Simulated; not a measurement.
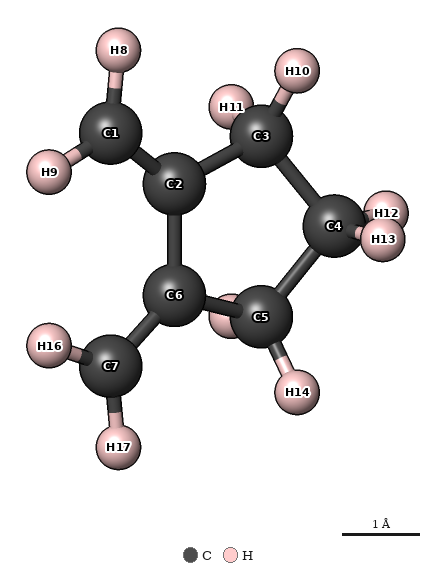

Starting structure of C$_{7}$H$_{10}$. A ball-and-stick model, seen at a tilt.

The start comes from PBE-D4/def2-SVP.

Computed with an electronic-structure code, RKS PBE0-D4/def2-TZVP.

The input:
```yaml
crystal:
  periodic: [false, false, false]
  atoms:
    - {symbol: C, position_ang: [-0.464003, -2.158560, 0.384764]}
    - {symbol: C, position_ang: [-0.039583, -0.883121, 0.256376]}
    - {symbol: C, position_ang: [1.394125, -0.409457, 0.444396]}
    - {symbol: C, position_ang: [1.461486, 0.900492, -0.362152]}
    - {symbol: C, position_ang: [0.062589, 1.510108, -0.156073]}
    - {symbol: C, position_ang: [-0.861775, 0.302201, -0.114783]}
    - {symbol: C, position_ang: [-2.183236, 0.320073, -0.391872]}
    - {symbol: H, position_ang: [0.235125, -2.969441, 0.641968]}
    - {symbol: H, position_ang: [-1.519146, -2.436534, 0.235237]}
    - {symbol: H, position_ang: [2.143478, -1.168219, 0.143374]}
    - {symbol: H, position_ang: [1.568531, -0.192910, 1.523265]}
    - {symbol: H, position_ang: [2.284562, 1.570791, -0.044502]}
    - {symbol: H, position_ang: [1.613925, 0.669665, -1.438111]}
    - {symbol: H, position_ang: [-0.228623, 2.251668, -0.926234]}
    - {symbol: H, position_ang: [0.024377, 2.032855, 0.827062]}
    - {symbol: H, position_ang: [-2.798497, -0.592070, -0.342872]}
    - {symbol: H, position_ang: [-2.693325, 1.252460, -0.679823]}
basis:
  gaussian: {orbitals: def2-TZVP}
hamiltonian: {xc: pbe0, dispersion: d4}
relax: {f_tol: 0.005, max_steps: 150}
```

Command:
```bash
dft run in.yaml --threads 2 --pin off --events-out ev --progress --plain --max-ram 22528MiB --backend cuda --devices 0, --max-vram 18GiB
```

### Where does the relaxation end?

The largest moves after the best rigid fit, 0.039 Å, are those of H8 and H17. Largest moves by element: H 0.039 Å, C 0.026 Å. Near-neighbour distances that change, for instance: C1–C2 1.350 → 1.330 Å, C1–H8 1.101 → 1.084 Å, C3–H10 1.108 → 1.091 Å, C3–H11 1.114 → 1.097 Å. After 5 geometry steps the energy has fallen by 8.35 kJ/mol. The largest force component goes from 0.66 to 0.0044 eV/Å.

The structure at the end:

```xyz
17

C    -0.4595   -2.1332    0.3795
C    -0.0405   -0.8767    0.2595
C     1.3815   -0.4075    0.4438
C     1.4467    0.8911   -0.3591
C     0.0596    1.4983   -0.1526
C    -0.8574    0.3009   -0.1091
C    -2.1578    0.3153   -0.3870
H     0.2270   -2.9333    0.6313
H    -1.4978   -2.4066    0.2298
H     2.1157   -1.1547    0.1387
H     1.5567   -0.1924    1.5053
H     2.2565    1.5513   -0.0445
H     1.5946    0.6622   -1.4188
H    -0.2263    2.2216   -0.9177
H     0.0252    2.0155    0.8145
H    -2.7624   -0.5833   -0.3414
H    -2.6618    1.2315   -0.6723
```

The PBE0-D4/def2-TZVP relaxation behind this (17 atoms in its input) took 11 s of wall time on one NVIDIA H100 GPU, with 2 threads of AMD EPYC 7R13. The host and GPU were shared with other jobs. The program was a development build.
